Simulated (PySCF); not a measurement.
**Run report: GeB2HO3F5, NMR shielding calculation**

- system: GeB2HO3F5
- method: GIAO PBE0/pcSseg-1 NMR shielding, non-relativistic, gas phase (PySCF 2.14.0)

The geometry comes from this level: PBE0-D3(BJ)/def2-SVP. Figures and captions count atoms from 1; the log counts them from 0 in places.

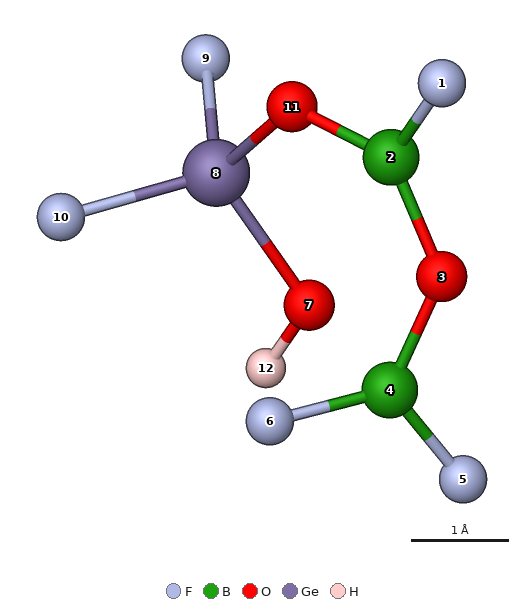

Fig. 1: The structure (ball-and-stick view, seen at a tilt; atoms are numbered from 1 in the order of the input). Sticks mark near contacts. Bond lengths as drawn: B–F 1.32 to 1.33 Å, B–O 1.35 to 1.37 Å, F–Ge 1.71 Å, Ge–O 1.74 to 1.75 Å and H–O 0.97 Å.

**Summary**

| quantity | value |
| --- | --- |
| outcome | converged |
| total energy | −2851.356719 hartree |
| HOMO | −10.91 eV |
| LUMO | −1.49 eV |
| dipole moment | 2.15 D |
| isotropic shielding, F | 289.3 to 333.6 ppm |
| isotropic shielding, B | 86.9 to 89.6 ppm |
| isotropic shielding, O | 199.7 to 269.8 ppm |
| isotropic shielding, Ge | 1418.2 ppm |
| isotropic shielding, H | 28.6 ppm |
| hardware | 1 CPU thread, shared host |
| wall time | 38 s |
| peak memory | 1.3 GiB |

**Notes**

Spin–orbit coupling is left out, which matters for the heavy atoms.

**Input**
```
{"job": {"kind": "nmr", "xc": "PBE0", "basis": "pcSseg-1"}, "charge": 0, "multiplicity": 1}
F     -0.028282     2.652390    -1.622898
B     -0.031741     1.552454    -0.897913
O     -0.910750     1.453745     0.130113
B     -1.556140     0.404550     0.694563
F     -1.986715     0.476046     1.936073
F     -1.960414    -0.612603    -0.062290
O      0.421909    -0.781258     1.183826
Ge     1.241787    -0.876432    -0.358527
F      2.930398    -1.019785    -0.169097
F      0.756864    -2.253231    -1.242288
O      0.887772     0.592435    -1.212424
H      0.274475    -1.621311     1.637660
```

The first line tells a small driver script what to run in PySCF; the rest is the geometry in Å.

Launch command:
```bash
OMP_NUM_THREADS=1 python <driver script> task.json out
```

**What the program printed**
```
coarse grid: 62288 points
cycle   1  E = -2850.9703506166  dE =  1.061e+00  |g| = 1.705e+00  |ddm| = 3.591e+00
cycle   2  E = -2850.5814631082  dE =  3.889e-01  |g| = 2.361e+00  |ddm| = 2.164e+00
cycle   3  E = -2851.3539394060  dE = -7.725e-01  |g| = 1.333e-01  |ddm| = 1.370e+00
cycle   4  E = -2851.3556380236  dE = -1.699e-03  |g| = 8.330e-02  |ddm| = 9.905e-02
cycle   5  E = -2851.3566190140  dE = -9.810e-04  |g| = 1.072e-02  |ddm| = 3.903e-02
cycle   6  E = -2851.3566332615  dE = -1.425e-05  |g| = 3.494e-03  |ddm| = 6.126e-03
cycle   7  E = -2851.3566347139  dE = -1.452e-06  |g| = 1.252e-03  |ddm| = 2.103e-03
final grid: 132472 points
cycle   8  E = -2851.3567184319  dE =  3.104e-07  |g| = 1.953e-03  |ddm| = 1.756e-03
cycle   9  E = -2851.3567172955  dE =  1.136e-06  |g| = 3.265e-03  |ddm| = 2.589e-03
cycle  10  E = -2851.3567190484  dE = -1.753e-06  |g| = 1.312e-04  |ddm| = 1.645e-03
cycle  11  E = -2851.3567190508  dE = -2.370e-09  |g| = 2.207e-05  |ddm| = 6.596e-05
cycle  12  E = -2851.3567190509  dE = -7.549e-11  |g| = 5.401e-06  |ddm| = 1.491e-05
```

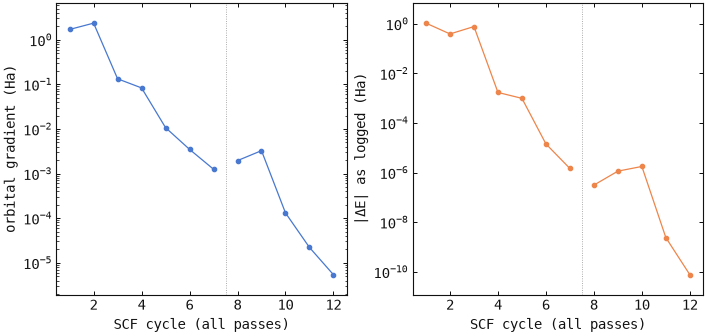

Fig. 2: Convergence of the self-consistent field: orbital gradient and size of the energy change against the SCF cycle. The dotted line marks the change from a coarse to the final integration grid. The first 7 cycles use a coarse grid, the final grid takes over at cycle 8, and the field converges after 12 cycles in all.

```
converged SCF energy = -2851.3567190509

GIAO shielding tensors (ppm)
atom      isotropic    diamagn.    paramagn.     s11        s22        s33       span
  0 F      289.307     465.438    -176.131    165.414    337.895    364.613    199.199
  1 B       86.863     196.123    -109.260     82.015     87.524     91.049      9.034
  2 O      199.681     394.148    -194.466    152.985    183.555    262.503    109.518
  3 B       89.580     195.294    -105.714     83.603     86.463     98.675     15.072
  4 F      297.921     466.257    -168.335    173.704    350.823    369.237    195.533
  5 F      292.177     471.152    -178.975    173.885    338.659    363.988    190.104
  6 O      269.787     397.984    -128.197    244.088    270.455    294.819     50.730
  7 Ge    1418.216    2757.563   -1339.347   1398.485   1422.447   1433.715     35.230
  8 F      333.576     474.471    -140.895    284.162    297.555    419.011    134.849
  9 F      329.909     476.070    -146.161    278.634    295.278    415.815    137.181
 10 O      225.019     401.482    -176.464    170.716    244.819    259.520     88.804
 11 H       28.615      31.311      -2.695     20.020     23.219     42.607     22.588
```

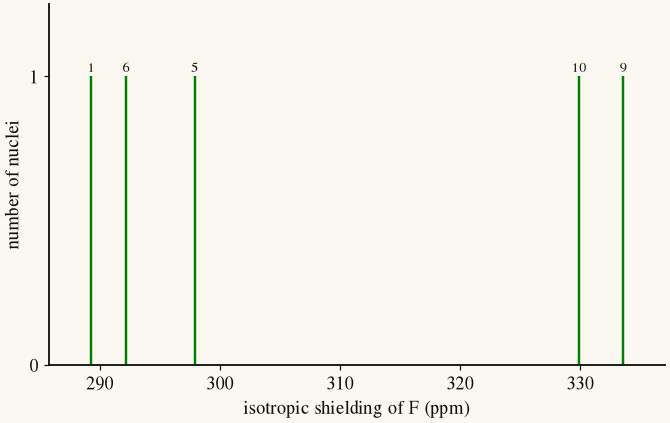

Fig. 3: Isotropic shieldings of the fluorine nuclei in this fixed geometry, labelled by atom number; shielding grows to the right, so chemical shift grows to the left. The least shielded is F1 (289.3 ppm), the most shielded F9 (333.6 ppm).

Hardware used: one thread of Arm Neoverse V1. The machine was shared with other jobs.
